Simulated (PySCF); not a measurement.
## Atomic calculation, with input and output: Ar³⁺

- system: Ar³⁺, configuration 1s2 2s2 2p6 3s2 3p3, multiplicity 4.
- method: unrestricted TPSS, aug-cc-pVQZ-DK, spin-free X2C-1e, Gaussian nucleus (PySCF)

**The input**
```python
from pyscf import gto, scf, dft, mp, cc
import basis_set_exchange as bse
mol = gto.M(atom="Ar 0 0 0", charge=3, spin=3, symmetry="D2h",
            basis=gto.basis.parse(bse.get_basis("aug-cc-pVQZ-DK", elements=["Ar"], fmt="nwchem")),
            nucmod="G")
mf = dft.UKS(mol, xc="TPSS").sfx2c1e()
mf.irrep_nelec = {'Ag': (3, 3), 'B1u': (2, 1), 'B2u': (2, 1), 'B3u': (2, 1)}
mf.kernel()
```

The script is an equivalent of what the driver set up; the driver started from orbitals of its own, so the log can be shorter than this script's would be, and it computed the properties (radii, ⟨L²⟩, response) afterwards. It held the occupations shell by shell, which the script's counts by irreducible representation don't always enforce.

**The program's output (extracts)**
```
damping factor = 0
level_shift factor = 0
DIIS = <class 'pyscf.scf.diis.CDIIS'>
diis_start_cycle = 1
diis_space = 10
diis_damp = 0
SCF conv_tol = 1e-09
SCF conv_tol_grad = None
number electrons alpha = 9  beta = 6
XC functionals = TPSS
    J. Tao, J. P. Perdew, V. N. Staroverov, and G. E. Scuseria.,  Phys. Rev. Lett. 91, 146401 (2003)
    J. P. Perdew, J. Tao, V. N. Staroverov, and G. E. Scuseria.,  J. Chem. Phys. 120, 6898 (2004)
    J. Tao, J. P. Perdew, V. N. Staroverov, and G. E. Scuseria.,  Phys. Rev. Lett. 91, 146401 (2003)
    J. P. Perdew, J. Tao, V. N. Staroverov, and G. E. Scuseria.,  J. Chem. Phys. 120, 6898 (2004)
cycle= 1 E= -526.295465249552  delta_E= -0.0033  |g|= 0.0232  |ddm|= 0.411
cycle= 2 E= -526.295497401988  delta_E= -3.22e-05  |g|= 0.00467  |ddm|= 0.073
cycle= 3 E= -526.295498790798  delta_E= -1.39e-06  |g|= 0.000284  |ddm|= 0.0131
cycle= 4 E= -526.295498805605  delta_E= -1.48e-08  |g|= 6.16e-06  |ddm|= 0.00124
cycle= 5 E= -526.295498805612  delta_E= -6.14e-12  |g|= 4.1e-08  |ddm|= 1.2e-05
converged SCF energy = -526.295498805612  <S^2> = 3.7504165  2S+1 = 4.0002082
```

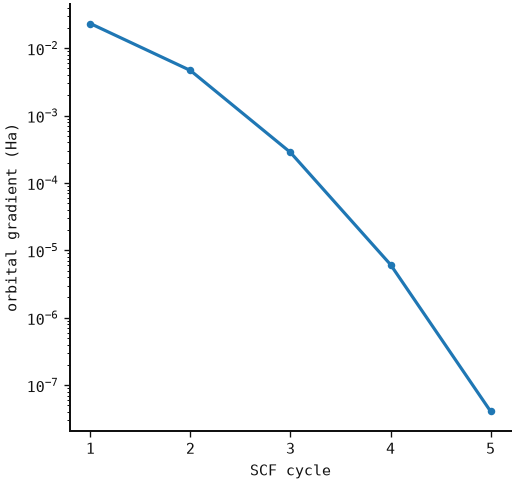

Convergence: orbital gradient against the SCF cycle. The residual falls at every step. It goes from 0.023 to 4.1×10⁻⁸ in 5 steps.

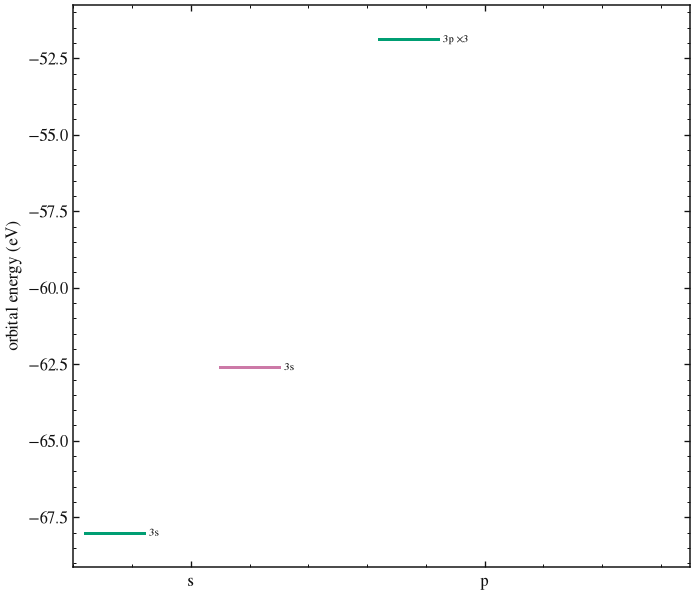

Orbital energies of the mean field, from the top down to −68.0 eV, by angular momentum, α spin at the left of each column and β at the right; ×n counts the orbitals under one label. The highest filled orbital is 3p α at −51.9 eV, the lowest empty one p β at −46.9 eV.

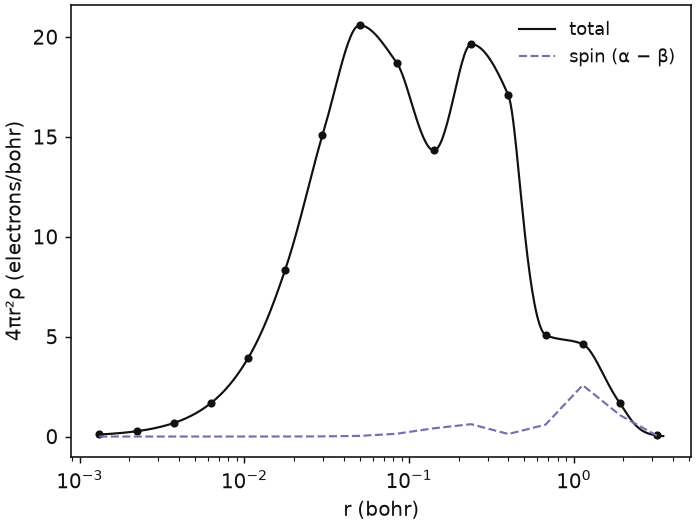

Spherically averaged radial density 4πr²ρ of the mean field and its spin part; markers are the stored points, which are sparse, and the line is a monotone interpolation between them. The largest stored value is 20.6 electrons/bohr at r = 0.050 bohr. Root-mean-square radii of the shells: 1s 0.0991, 2p 0.418, 2s 0.449, 3s 1.38, 3p 1.49 bohr.

**Key numbers**

```
      quantity                      value
       outcome                  converged
  total energy        −526.295499 hartree
          ⟨S²⟩                      3.750
SCF iterations                          5
      hardware  1 CPU thread, shared host
      CPU time   0.91 s (integrals apart)
```
